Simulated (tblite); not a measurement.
**C5H13BOSi: frequency calculation**

- system: C5H13BOSi
- method: GFN2-xTB harmonic vibrations, gas phase (tblite 0.8.0)

It belongs to a series of runs on one base structure; here: H on Si replaced by BH2.

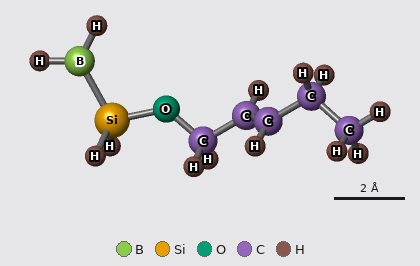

*The structure (ball-and-stick view, seen at a tilt).*

Bond lengths as drawn: B–H 1.17 Å, B–Si 1.95 Å, C–C 1.32 to 1.53 Å, C–H 1.08 to 1.10 Å, C–O 1.40 Å, H–Si 1.48 Å and O–Si 1.63 Å.

**Input file**
```
{"job": {"kind": "ir", "xc": "GFN2-xTB", "basis": "xTB"}, "charge": 0, "multiplicity": 1}
B     -4.518391     0.774841     0.211431
Si    -3.344903    -0.760904     0.432145
O     -1.868460    -0.285825    -0.068027
C     -0.675272    -1.022406    -0.039297
C      0.454184    -0.173805    -0.533289
C      1.484178     0.195524     0.209038
C      2.619503     1.048216    -0.258604
C      3.964791     0.383835     0.030221
H     -4.174441     1.821668    -0.174692
H     -5.646287     0.653450     0.494507
H     -3.223870    -1.282021     1.816025
H     -3.720336    -1.988553    -0.311056
H     -0.788528    -1.910598    -0.676603
H     -0.480200    -1.364468     0.984086
H      0.357315     0.166167    -1.555332
H      1.554107    -0.142463     1.235573
H      2.522496     1.244189    -1.327845
H      2.578642     2.008158     0.265225
H      4.035414    -0.568163    -0.490959
H      4.077884     0.199865     1.096517
H      4.783253     1.020237    -0.298075
```

The first line tells a small driver script what to run in tblite; the rest is the geometry in Å.

Machine: 1 CPU thread, shared host.

Launch command:
```bash
OMP_NUM_THREADS=1 python <driver script> task.json out
```

**Log**
```
mode    cm-1     km/mol
  1      18.9      0.01
  2      30.3      0.15
  3      61.0      0.10
  4      85.7      0.29
  5      92.4      0.09
  6     117.3      1.21
  7     141.0      0.93
  8     199.4      0.28
  9     243.2      4.96
 10     279.2      0.39
 11     304.0      0.64
 12     397.7     46.86
 13     447.0      5.91
 14     496.2      0.59
 15     624.3     55.68
 16     635.3     38.97
 17     699.3     18.00
 18     729.1      6.51
 19     742.7     43.16
 20     788.8    215.33
 21     822.1     29.81
 22     844.7    152.71
 23     866.3    191.66
 24     919.4     10.06
 25     974.0     16.47
 26    1012.1     20.28
 27    1040.0      3.06
 28    1084.1      5.06
 29    1095.4    235.61
 30    1129.3     48.53
 31    1151.5      2.02
 32    1189.2     26.94
 33    1208.6      7.31
 34    1234.0      2.30
 35    1266.6      9.35
 36    1286.2      0.54
 37    1322.4      4.46
 38    1349.7      4.15
 39    1410.7      0.89
 40    1475.3      0.71
 41    1477.6      0.80
 42    1501.2      3.08
 43    1505.5      2.48
 44    1735.6      5.43
 45    2061.8    441.71
 46    2116.8    203.16
 47    2660.2     64.57
 48    2692.2    124.16
 49    2867.9     54.06
 50    2909.8     48.75
 51    2945.4     34.41
 52    2988.6     23.16
 53    3032.1     33.49
 54    3035.4     46.82
 55    3040.1     29.18
 56    3049.3     42.35
 57    3071.1     58.14
```

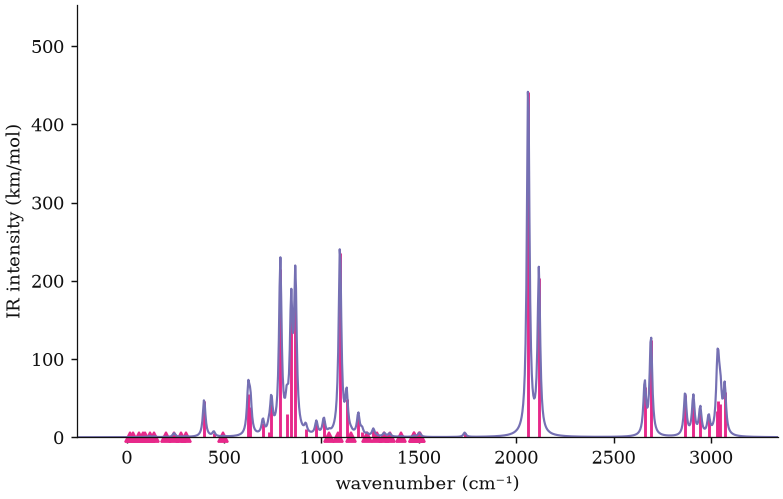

*Harmonic infrared spectrum, unscaled: sticks (degenerate modes added up, dark ones marked on the axis) with a Lorentzian envelope of 16 cm⁻¹ full width, scaled to the tallest stick.*

57 modes from 19 to 3071 cm⁻¹, none imaginary. The strongest line is at 2062 cm⁻¹ (442 km/mol).

**Key numbers**

| quantity | value |
| --- | --- |
| outcome | converged |
| total energy | −662.8258 eV |
| zero-point energy | 103.6510 kcal/mol |
| wall time | 1.6 s |
| peak memory | 0.18 GiB |

Hardware: one thread of Intel Xeon at 2.7 GHz. The machine was shared with other jobs.
